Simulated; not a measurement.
## linear Zr-Br chain: one bond drawn out

Aim: how does the conductance of a linear Zr-Br chain fall as one bond is opened?

Program: an electronic-structure code. Level of theory: DFT PBE, plane waves, PAW; relaxation of a chain's period, in the first sound run; inputs show where later runs differ. Results are calculated unless marked as measured.

## Step 1: Starting point

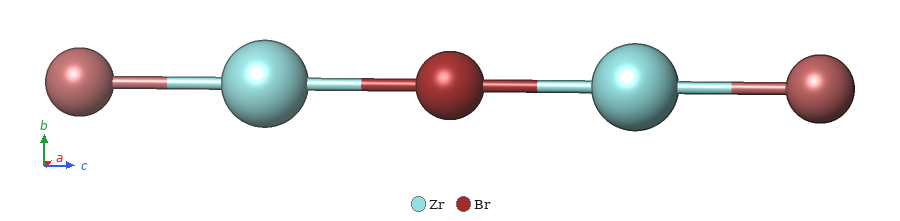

The starting structure, seen from the side, with the c axis across the page (zirconium light teal, bromine red). Some periodic images of atoms are drawn too.

The cell holds 2 atoms: 1 Zr and 1 Br. Cell: a = 7.500 Å, b = 7.500 Å, c = 5.723 Å, α = 90.0°, β = 90.0°, γ = 90.0°. Vacuum lies along a and b. The structure's axis is c.

Coordinates:

```cif
data_structure
_symmetry_space_group_name_H-M 'P 1'
_symmetry_Int_Tables_number 1
_cell_length_a 7.5000
_cell_length_b 7.5000
_cell_length_c 5.7230
_cell_angle_alpha 90.000
_cell_angle_beta 90.000
_cell_angle_gamma 90.000
_cell_volume 321.92
loop_
_atom_site_label
_atom_site_type_symbol
_atom_site_fract_x
_atom_site_fract_y
_atom_site_fract_z
_atom_site_occupancy
Zr1 Zr 0.50000 0.50000 0.00000 1
Br2 Br 0.50000 0.50000 0.50000 1
```

## Step 2: The relaxed wire

Band widths follow the bond lengths, so the chain is relaxed first. The atoms and the third cell vector are free; the box across stays fixed as vacuum. Moments are seeded so that a magnetic state can form if it lies lower. A Fermi-Dirac smearing is set since the result may be a metal. The pressure printed is a third of the stress's trace over the whole box, vacuum included; only the stress along the axis is relaxed.

The input, input.yaml:

```yaml
crystal:
  lattice:
    - [7.5, 0.0, 0.0]
    - [0.0, 7.5, 0.0]
    - [0.0, 0.0, 5.723]
  atoms:
    - { symbol: Zr, position: [0.5, 0.5, 0.0], spin: 1.0 }
    - { symbol: Br, position: [0.5, 0.5, 0.5] }
magnetization:
  spin_polarized: true
kpoints:
  mp_grid: { grid: [1, 1, 14] }
scf:
  occupations: { method: fermi_dirac, width: 0.05 }
hamiltonian:
  xc: pbe
relax:
  cell: { fix: [a, b, alpha, beta, gamma] }
  max_steps: 60
```

The run is started by

```sh
> dft run input.yaml --threads 4 --pin off --max-ram 8192MiB --backend cpu --events-out ev --progress --plain --runs-dir out
```

Numbers of over 12 decimals in the logs are rounded to 6 here.

Output:

```text
Engine: dft, x86_64-unknown-linux-gnu
Pseudopotentials: kind: paw
Pseudopotential: Zr, paw, valence charge 12, recommended cutoff 420 eV (normal), Zr.paw
Pseudopotential: Br, paw, valence charge 7, recommended cutoff 420 eV (normal), Br.paw
Functional definition: PBE
  parameter kappa = 0.804
  parameter beta = 0.066725
  exchange = pbe_x(kappa = kappa, mu = beta*pi^2/3)
  correlation = pbe_c(beta = beta)
Crystal: 2 atoms, lattice volume = 321.919 Å³
Basis set: ecut = 420 eV, 6275 PW (Γ), exchange–correlation on 108×108×80 points (8 copies of the dense FFT grid, shifted against one another)
Bands: 14, of which v1, the nominal top of the filled ones, is band 10 counted from 1 (9 counted from 0)
Symmetry: 16 space group operations
Space group: P4/mmm (ITA 123), of the structure as read, at distance tolerance 6.9e-5 Å
Magnetic group: BNS 123.339 (UNI 999), of the structure as read, at distance tolerance 6.9e-5 Å
k-points: 8 of 14
Non-local potential: Zr, projectors of the file, l = 0: 3, l = 1: 2, l = 2: 2, l = 3: 2
Non-local potential: Br, projectors of the file, l = 0: 2, l = 1: 2, l = 2: 2
PAW form: soft (Blöchl's): semilocal exchange-correlation on the pseudo side does not see the compensation charge
PAW one-centre angular grid: Zr, 590 points (default); XC on 64 Gauss nodes
PAW one-centre angular grid: Br, 110 points (default); XC on 64 Gauss nodes
Initial density: superposition of atomic densities (neutral atoms: chi_scale 0, normalization atom)
Starting moments: Σ|m| = 1 μB on 1 of 2 sites
Initial wavefunctions: pseudopotential atomic-orbital guess
Functional: x = pbe(κ = 0.804, μ = 0.219515), c = pbe(β = 0.066725)
iter 1 solved again at ethr=2.76e-3 eV; its pass at ethr=3.10e-3 eV (dr2=5.23e-1 eV) is discarded
SCF iter   1: F=—  HF=-6964.249678 eV  |F-HF|=—  |Δ(HF+E_count)|=         —  Δρ=6.52e-3 (↑5.38e-3 ↓6.52e-3)  dr2=5.26e-1  dr2_m=3.35e-2  M=1.502 μB ∫|m|=1.516 μB  β_m=0.30  ethr=2.76e-3  ⟨swp⟩=1.0  Hψ=1541  notcnv=0
Mixer restart at iter 1: flushing history
preconditioner: auto → LDOS  [metal: Δε(μ)=0.005 eV  Ē_g=4.182 eV  σ=0.050 eV  W_gap=0.03  n_scr=30 (ndim 8)  ℏωp=6.2 eV  f_vac=0.570  D(μ)=11.95/eV (n_scr^D=88)]
spin=Collinear: LDOS preconditioning applied to the charge; magnetization (m = ρ↑ − ρ↓) channel mixes plain (no charge-response kernel on spin).
SCF iter   2: F=—  HF=-6964.248432 eV  |F-HF|=—  |Δ(HF+E_count)|=   1.25e-3  Δρ=5.69e-3 (↑5.69e-3 ↓5.02e-3)  dr2=2.34e-1  dr2_m=4.37e-2  M=1.685 μB ∫|m|=1.705 μB  β_m=0.65  ethr=2.76e-3  ⟨swp⟩=1.0  Hψ=224  notcnv=0
SCF iter   3: F=—  HF=-6964.600841 eV  |F-HF|=—  |Δ(HF+E_count)|=         —  Δρ=8.22e-3 (↑8.22e-3 ↓5.47e-3)  dr2=1.94e-1  dr2_m=1.14e-1  M=2.918 μB ∫|m|=2.967 μB  β_m=0.65  ethr=1.23e-3  ⟨swp⟩=2.5  Hψ=502  notcnv=0
Mixer restart at iter 3: flushing history
SCF iter   4: F=—  HF=-6964.739252 eV  |F-HF|=—  |Δ(HF+E_count)|=   1.38e-1  Δρ=2.98e-3 (↑2.98e-3 ↓2.17e-3)  dr2=4.53e-2  dr2_m=1.40e-2  M=2.998 μB ∫|m|=3.059 μB  β_m=0.82  ethr=1.02e-3  ⟨swp⟩=2.4  Hψ=424  notcnv=0
SCF iter   5: F=—  HF=-6964.789431 eV  |F-HF|=—  |Δ(HF+E_count)|=   5.02e-2  Δρ=6.86e-4 (↑6.86e-4 ↓3.39e-4)  dr2=9.74e-4  dr2_m=4.81e-4  M=3.000 μB ∫|m|=3.080 μB  β_m=0.89  ethr=2.38e-4  ⟨swp⟩=2.6  Hψ=420  notcnv=0
SCF iter   6: F=—  HF=-6964.791122 eV  |F-HF|=—  |Δ(HF+E_count)|=   1.69e-3  Δρ=2.06e-4 (↑2.06e-4 ↓7.48e-5)  dr2=1.72e-4  dr2_m=3.91e-5  M=3.000 μB ∫|m|=3.083 μB  β_m=0.94  ethr=5.13e-6  ⟨swp⟩=2.2  Hψ=436  notcnv=0
SCF iter   7: F=—  HF=-6964.791559 eV  |F-HF|=—  |Δ(HF+E_count)|=   4.37e-4  Δρ=1.15e-4 (↑1.15e-4 ↓2.54e-5)  dr2=3.69e-5  dr2_m=1.03e-5  M=3.000 μB ∫|m|=3.084 μB  β_m=0.97  ethr=9.04e-7  ⟨swp⟩=2.0  Hψ=375  notcnv=0
SCF iter   8: F=—  HF=-6964.791574 eV  |F-HF|=—  |Δ(HF+E_count)|=   1.47e-5  Δρ=3.19e-5 (↑3.19e-5 ↓1.92e-5)  dr2=6.60e-6  dr2_m=6.72e-7  M=3.000 μB ∫|m|=3.084 μB  β_m=0.99  ethr=1.94e-7  ⟨swp⟩=2.0  Hψ=384  notcnv=0
SCF iter   9: F=—  HF=-6964.791583 eV  |F-HF|=—  |Δ(HF+E_count)|=   8.94e-6  Δρ=1.48e-5 (↑1.48e-5 ↓6.85e-6)  dr2=1.42e-6  dr2_m=1.62e-7  M=3.000 μB ∫|m|=3.084 μB  β_m=0.95  ethr=3.47e-8  ⟨swp⟩=2.2  Hψ=364  notcnv=0
SCF iter  10: F=—  HF=-6964.791583 eV  |F-HF|=—  |Δ(HF+E_count)|=   7.80e-7  Δρ=5.77e-6 (↑5.77e-6 ↓1.34e-6)  dr2=1.03e-7  dr2_m=2.48e-8  M=3.000 μB ∫|m|=3.084 μB  β_m=0.97  ethr=7.47e-9  ⟨swp⟩=2.2  Hψ=368  notcnv=0
SCF iter  11: F=—  HF=-6964.791583 eV  |F-HF|=—  |Δ(HF+E_count)|=   1.38e-7  Δρ=8.83e-7 (↑8.83e-7 ↓4.52e-7)  dr2=2.81e-9  dr2_m=4.95e-10  M=3.000 μB ∫|m|=3.084 μB  β_m=0.95  ethr=5.44e-10  ⟨swp⟩=2.0  Hψ=368  notcnv=0
SCF iter  12: F=-6964.791583 eV  HF=-6964.791583 eV  |F-HF|=5.09e-11  |Δ(HF+E_count)|=   5.79e-9  Δρ=2.45e-7 (↑2.45e-7 ↓1.04e-7)  dr2=2.53e-10  dr2_m=3.48e-11  M=3.000 μB ∫|m|=3.084 μB  ethr=1.48e-11  ⟨swp⟩=1.0  Hψ=672  notcnv=0
SCF 1 converged in 12 iterations: F = -6964.791583 eV  dr2 = 2.53e-10
  greatest PAW one-centre occupation: 0.998 electrons in one spin orbital (limit 2), on the Zr atom at site 0 (counted from 0), in its partial waves of l = 0
relax step   1: F+E_penalty+E_count = -6964.79158348 eV  Δ(F+E_penalty+E_count) = +0.000e0 eV  max|allowed force component| = 1.459e-29 eV/Å  Δτ_max = 0.0000 Å  P = -1.102 GPa  Ω = 321.919 Å³  fix = [a, b, alpha, beta, gamma]  reactions: a -0.174, b -0.174 GPa  (12 SCF iters, dr2 threshold 1.00e-7 eV, accepted)
Crystal: 2 atoms, lattice volume = 306.225 Å³
Basis set: ecut = 420 eV, 5995 PW (Γ), exchange–correlation on 108×108×80 points (8 copies of the dense FFT grid, shifted against one another)
Initial density: handed on by an earlier stage of this run
Starting moments: Σ|m| = 1 μB on 1 of 2 sites; this step starts from the density that it was given
Initial wavefunctions: those handed on with the density
iter 1 solved again at ethr=1.71e-4 eV; its pass at ethr=3.10e-3 eV (dr2=3.26e-2 eV) is discarded
SCF iter   1: F=—  HF=-6965.032870 eV  |F-HF|=—  |Δ(HF+E_count)|=         —  Δρ=1.46e-3 (↑1.46e-3 ↓9.50e-4)  dr2=3.39e-2  dr2_m=8.88e-4  M=3.000 μB ∫|m|=3.076 μB  β_m=0.30  ethr=1.71e-4  ⟨swp⟩=1.6  Hψ=1541  notcnv=0
preconditioner: auto → LDOS  [metal: Δε(μ)=0.112 eV  Ē_g=4.653 eV  σ=0.050 eV  W_gap=0.47  n_scr=30 (ndim 8)  ℏωp=6.4 eV  f_vac=0.596  D(μ)=3.32/eV (n_scr^D=10)]
spin=Collinear: LDOS preconditioning applied to the charge; magnetization (m = ρ↑ − ρ↓) channel mixes plain (no charge-response kernel on spin).
SCF iter   2: F=—  HF=-6965.029544 eV  |F-HF|=—  |Δ(HF+E_count)|=   3.33e-3  Δρ=9.32e-4 (↑9.32e-4 ↓6.41e-4)  dr2=1.36e-2  dr2_m=4.75e-4  M=3.000 μB ∫|m|=3.075 μB  β_m=0.56  ethr=1.71e-4  ⟨swp⟩=1.7  Hψ=265  notcnv=0
[...]
spin=Collinear: Resta preconditioning applied to the charge; magnetization (m = ρ↑ − ρ↓) channel mixes plain (no charge-response kernel on spin).
SCF iter   2: F=—  HF=-6965.093130 eV  |F-HF|=—  |Δ(HF+E_count)|=   1.28e-3  Δρ=1.14e-3 (↑1.14e-3 ↓7.77e-4)  dr2=1.47e-2  dr2_m=6.57e-4  M=2.999 μB ∫|m|=3.066 μB  β_m=0.53  ethr=1.96e-4  ⟨swp⟩=2.0  Hψ=302  notcnv=0
SCF iter   3: F=—  HF=-6965.091861 eV  |F-HF|=—  |Δ(HF+E_count)|=   1.27e-3  Δρ=3.52e-4 (↑3.52e-4 ↓1.36e-4)  dr2=4.35e-4  dr2_m=1.14e-4  M=2.999 μB ∫|m|=3.072 μB  β_m=0.65  ethr=7.76e-5  ⟨swp⟩=2.0  Hψ=381  notcnv=0
SCF iter   4: F=—  HF=-6965.092153 eV  |F-HF|=—  |Δ(HF+E_count)|=   2.91e-4  Δρ=1.24e-4 (↑1.24e-4 ↓4.03e-5)  dr2=4.79e-5  dr2_m=1.10e-5  M=3.000 μB ∫|m|=3.075 μB  β_m=0.83  ethr=2.29e-6  ⟨swp⟩=2.0  Hψ=396  notcnv=0
SCF iter   5: F=—  HF=-6965.092221 eV  |F-HF|=—  |Δ(HF+E_count)|=   6.81e-5  Δρ=2.91e-5 (↑2.91e-5 ↓1.58e-5)  dr2=3.38e-6  dr2_m=6.26e-7  M=3.000 μB ∫|m|=3.076 μB  β_m=0.91  ethr=2.52e-7  ⟨swp⟩=2.1  Hψ=407  notcnv=0
SCF iter   6: F=—  HF=-6965.092227 eV  |F-HF|=—  |Δ(HF+E_count)|=   6.63e-6  Δρ=1.10e-5 (↑1.10e-5 ↓2.26e-6)  dr2=3.34e-7  dr2_m=7.55e-8  M=3.000 μB ∫|m|=3.076 μB  β_m=0.96  ethr=1.78e-8  ⟨swp⟩=2.7  Hψ=399  notcnv=0
SCF iter   7: F=-6965.092228 eV  HF=-6965.092228 eV  |F-HF|=1.10e-8  |Δ(HF+E_count)|=   4.51e-7  Δρ=2.50e-6 (↑2.50e-6 ↓1.16e-6)  dr2=3.08e-8  dr2_m=3.23e-9  M=3.000 μB ∫|m|=3.076 μB  ethr=1.05e-9  ⟨swp⟩=2.8  Hψ=853  notcnv=0
SCF 3 converged in 7 iterations: F = -6965.092228 eV  dr2 = 3.08e-8
relax step   3: F+E_penalty+E_count = -6965.09222774 eV  Δ(F+E_penalty+E_count) = -6.317e-2 eV  max|allowed force component| = 3.767e-29 eV/Å  Δτ_max = 0.0000 Å  P = +0.094 GPa  Ω = 290.532 Å³  energy of the carried Pulay correction = +5.503e-4 eV  fix = [a, b, alpha, beta, gamma]  reactions: a -0.217, b -0.217 GPa  (7 SCF iters, dr2 threshold 2.00e-7 eV, accepted)
[...]
relax step   4: F+E_penalty+E_count = -6965.09955850 eV  Δ(F+E_penalty+E_count) = -7.331e-3 eV  max|allowed force component| = 2.761e-30 eV/Å  Δτ_max = 0.0000 Å  P = -0.197 GPa  Ω = 295.118 Å³  energy of the carried Pulay correction = +4.670e-4 eV  fix = [a, b, alpha, beta, gamma]  reactions: a -0.211, b -0.211 GPa  (6 SCF iters, dr2 threshold 2.00e-7 eV, accepted)
[...]
relax step   5: F+E_penalty+E_count = -6965.10008692 eV  Δ(F+E_penalty+E_count) = -5.284e-4 eV  max|allowed force component| = 2.288e-29 eV/Å  Δτ_max = 0.0000 Å  P = -0.143 GPa  Ω = 294.195 Å³  energy of the carried Pulay correction = +4.836e-4 eV  fix = [a, b, alpha, beta, gamma]  reactions: a -0.212, b -0.212 GPa  (6 SCF iters, dr2 threshold 7.31e-8 eV, accepted)
Basis set: ecut = 420 eV, 5769 PW (Γ), exchange–correlation on 108×108×72 points (8 copies of the dense FFT grid, shifted against one another)
Initial wavefunctions: pseudopotential atomic-orbital guess (no wavefunctions were taken with the density)
iter 1 solved again at ethr=1.90e-7 eV; its pass at ethr=3.10e-3 eV (dr2=3.62e-5 eV) is discarded
SCF iter   1: F=—  HF=-6965.099799 eV  |F-HF|=—  |Δ(HF+E_count)|=         —  Δρ=1.75e-5 (↑1.75e-5 ↓1.51e-5)  dr2=2.51e-7  dr2_m=1.60e-7  M=3.000 μB ∫|m|=3.078 μB  β_m=0.65  ethr=1.90e-7  ⟨swp⟩=3.8  Hψ=2052  notcnv=0
preconditioner: auto → Resta (q_TF=auto, 1.728 Å⁻¹)  ε∞=2.7  [insulator: Δε(μ)=0.155 eV  Ē_g=5.003 eV  σ=0.050 eV  W_gap=0.63  n_scr=30 (ndim 8)  ℏωp=6.5 eV  f_vac=0.597  D(μ)=2.39/eV (n_scr^D=10)  ε∞_Penn≈2.7  vacuum switching on, ρ_ref=1.8e-3 e/Å³]
spin=Collinear: Resta preconditioning applied to the charge; magnetization (m = ρ↑ − ρ↓) channel mixes plain (no charge-response kernel on spin).
SCF iter   2: F=—  HF=-6965.099686 eV  |F-HF|=—  |Δ(HF+E_count)|=   1.14e-4  Δρ=6.40e-6 (↑6.40e-6 ↓5.63e-6)  dr2=3.35e-8  dr2_m=2.28e-8  M=3.000 μB ∫|m|=3.078 μB  β_m=0.65  ethr=1.32e-9  ⟨swp⟩=2.0  Hψ=370  notcnv=0
SCF iter   3: F=—  HF=-6965.099686 eV  |F-HF|=—  |Δ(HF+E_count)|=   2.00e-7  Δρ=4.10e-7 (↑3.26e-7 ↓4.10e-7)  dr2=3.57e-10  dr2_m=1.15e-10  M=3.000 μB ∫|m|=3.078 μB  β_m=0.68  ethr=1.76e-10  ⟨swp⟩=2.0  Hψ=377  notcnv=0
SCF iter   4: F=—  HF=-6965.099686 eV  |F-HF|=—  |Δ(HF+E_count)|=   9.46e-9  Δρ=1.44e-7 (↑1.44e-7 ↓9.65e-8)  dr2=5.26e-11  dr2_m=2.18e-11  M=3.000 μB ∫|m|=3.078 μB  β_m=0.72  ethr=1.88e-12  ⟨swp⟩=2.2  Hψ=389  notcnv=0
SCF iter   5: F=—  HF=-6965.099686 eV  |F-HF|=—  |Δ(HF+E_count)|=  1.42e-10  Δρ=7.88e-8 (↑7.88e-8 ↓3.20e-8)  dr2=1.26e-11  dr2_m=5.22e-12  M=3.000 μB ∫|m|=3.078 μB  β_m=0.86  ethr=1.00e-12  ⟨swp⟩=2.0  Hψ=277  notcnv=0
SCF iter   6: F=-6965.099686 eV  HF=-6965.099686 eV  |F-HF|=1.82e-12  |Δ(HF+E_count)|=  2.00e-11  Δρ=2.27e-8 (↑2.27e-8 ↓6.92e-9)  dr2=1.68e-12  dr2_m=3.52e-13  M=3.000 μB ∫|m|=3.078 μB  ethr=1.00e-12  ⟨swp⟩=4.9  Hψ=1051  notcnv=0
SCF 6 converged in 6 iterations: F = -6965.099686 eV  dr2 = 1.68e-12
relax step   6: F+E_penalty+E_count = -6965.09968596 eV  Δ(F+E_penalty+E_count) = +4.010e-4 eV  max|allowed force component| = 2.564e-29 eV/Å  Δτ_max = 0.0000 Å  P = -0.143 GPa  Ω = 294.195 Å³  fix = [a, b, alpha, beta, gamma]  reactions: a -0.212, b -0.212 GPa  stress off target by 6.49e-3 GPa on what of the cell is left free  SCF on the basis re-selected at this cell (its energy is not comparable with the rows above)  (6 SCF iters)
basis re-selected at this cell: Δ(F+E_penalty+E_count) = +4.010e-4 eV, ΔP = -0.000 GPa vs the last step (what re-selecting the basis moved, of the pressure what is left beyond the Pulay correction that the steps carried, after the strain that the cell walked since its last selection, with what the two solves' SCF thresholds leave and, on support functions, any second-order correction that the steps lacked; it is no measure of the basis error at this ecutwfc). The dense FFT grid was sized anew with the basis: this SCF ran on 54×54×36 points, the steps before it on 54×54×40, so part of this shift can come from that change (see relax.cell in the input reference). [rest of the remark cut]
SCF converged after 6 iterations
Magnetization: 2.9998 μB (10.9999 up, 8.0001 down)
Absolute magnetization: 3.0776 μB (∫|ρ↑−ρ↓|, with the PAW one-centre terms)
Spin contamination: 0.0076 ħ² per cell (⟨S²⟩ above its minimum at these occupations)
Per-site moments (μB) at R_I (Å): [(1.303174, 1.078716), (-0.025778, 1.078716)]
Free energy (F): -6965.099686 eV
Harris-Foulkes:  -6965.099686 eV  (|F-HF|=1.82e-12)
Internal energy: -6965.078634 eV  (E = F + TS)
E sigma→0 (E₀):  -6965.089160 eV
Entropy (-TS):   -0.021051 eV (-10.526 meV/atom)
Fermi energy:    -0.891575 eV
--- Per-component energies (eV) ---
  E_band       = -349.441714
  E_kinetic    = 464.828116
  E_local      = -2496.810000  (includes V_loc(G=0)·N_el)
  E_nonlocal   = 153.885938
  E_hartree    = 956.083714
  E_xc         = -422.977312
  E_vxc        = -290.212467  (∫ρ·V_xc dr)
  E_paw        = -5201.827592  (= ΣΔE_a)
  E_vpaw       = -93.300788  (= ΣTr[D̂ρ^β])
  E_aug_tail   = 0.000027  (compensation charges beyond the density's cutoff)
  E_ewald      = -418.261526
  E_smearing   = -0.021051  (= −TS)
  E_closure    = 0.000000  (closes the sum)
  Σ components = -6965.099686   (vs F -6965.099686, Δ=0.00e0)
--- Forces (eV/Å), atoms counted from 1 ---
  atom   1  Zr    -0.00000000    -0.00000000    -0.00000000
  atom   2  Br    -0.00000000    -0.00000000     0.00000000
  max |Σ_I F_I| component: 6.23e-29 eV/Å
--- Stress (GPa, compression-positive) ---
       -0.211815       0.000000      -0.000000
        0.000000      -0.211815       0.000000
       -0.000000       0.000000      -0.006492
  P = ⅓ Tr σ = -0.1434 GPa (-1.434 kbar)
--- Relaxed structure (5 steps of the walk, 5 accepted, 1 SCFs on fresh bases) ---
  F+E_penalty+E_count = -6965.09968596 eV   max|allowed force component| = 2.564e-29 eV/Å   (the final SCF, on the basis selected at the relaxed cell)
  cell:  # Å, volume = 294.1954 Å³
    - [7.5, 0.0, 0.0]
    - [0.0, 7.5, 0.0]
    - [0.0, 0.0, 5.230140]
  atoms:
    - { symbol: Zr, position: [0.5, 0.5, 0.0] }
    - { symbol: Br, position: [0.5, 0.5, 0.500000] }
```

Run time: 6 s. Hardware: 4 threads of Intel Xeon Platinum 8488C (Sapphire Rapids), shared host; peak memory 0.66 GiB.

Relaxation path:

| step | energy less that of the first step (eV) | largest force component (eV/Å) | pressure (GPa) | volume (Å³) |
| --- | --- | --- | --- | --- |
| 1 | 0.0000 | 0.0000 | -1.10 | 321.92 |
| 2 | -0.2375 | 0.0000 | -0.71 | 306.23 |
| 3 | -0.3006 | 0.0000 | 0.09 | 290.53 |
| 4 | -0.3080 | 0.0000 | -0.20 | 295.12 |
| 5 | -0.3085 | 0.0000 | -0.14 | 294.20 |
| 6* | -0.3081 | 0.0000 | -0.14 | 294.20 |

Relaxation steps marked * repeat the geometry before them on a plane-wave basis chosen anew for their cell, so energy and pressure can jump there.

The run keeps the 16 symmetry operations that it works with, so distortions that break them were not tested.

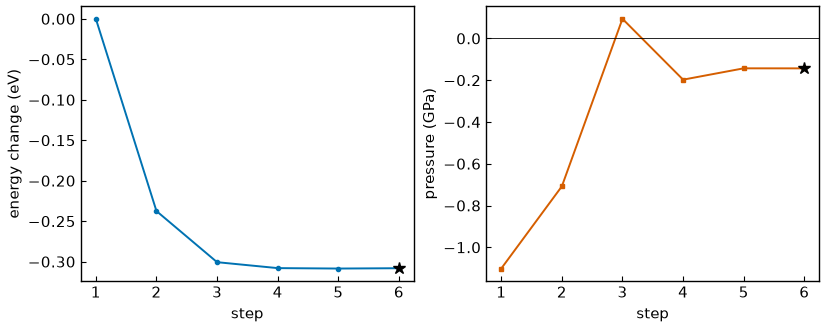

Energy and pressure along the relaxation. Stars mark steps on a basis chosen anew.

| cell as run | before | after | change |
| --- | --- | --- | --- |
| c (Å) | 5.723 | 5.230 | -8.6 % |

The relaxed structure:

```xyz
2
Lattice="7.5000 0.0000 0.0000 0.0000 7.5000 0.0000 0.0000 0.0000 5.2301" Properties=species:S:1:pos:R:3
Zr    3.7500    3.7500    0.0000
Br    3.7500    3.7500    2.6151
```

Numbers from this step:

```yaml
energy_at_zero_smearing: -6965.0892 eV
total_moment: 3.000 μB
absolute_moment: 3.078 μB
cell_length_along_the_wire: 5.230 Å
```

Site moment by atom:

| atom | site moment (μB) |
| --- | --- |
| Zr1 | 1.30 |
| Br2 | -0.03 |

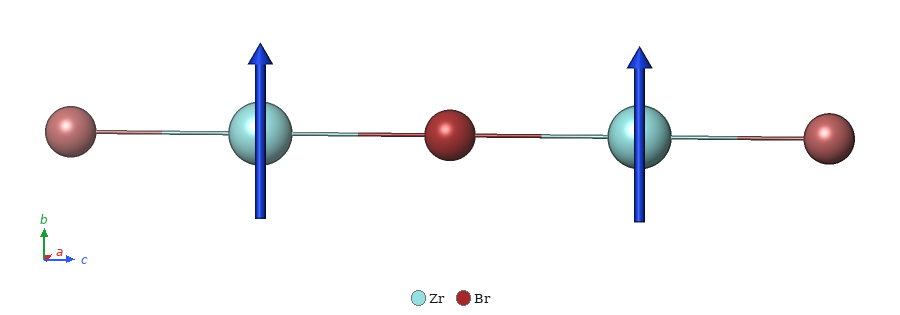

Site moment as arrows, the longest 1.30 μB. Up and down stand for the sign. Arrows give size and sign along the axis of quantisation, drawn up and down the page. Some periodic images of atoms are drawn too.

The cell's length comes to 5.230 Å with an absolute moment of 3.08 μB a cell.

[end of part 1 of 6]

[Logs are printed without paths, hosts, clocks, repeated set-up lines and the standing remarks that a program may print on its own settings, such as how far it seeks lower states.]

[Hosts, paths, dates, database ids (printed as entryN), source tags and the programs' standing remarks are cut or masked in the printed files.]
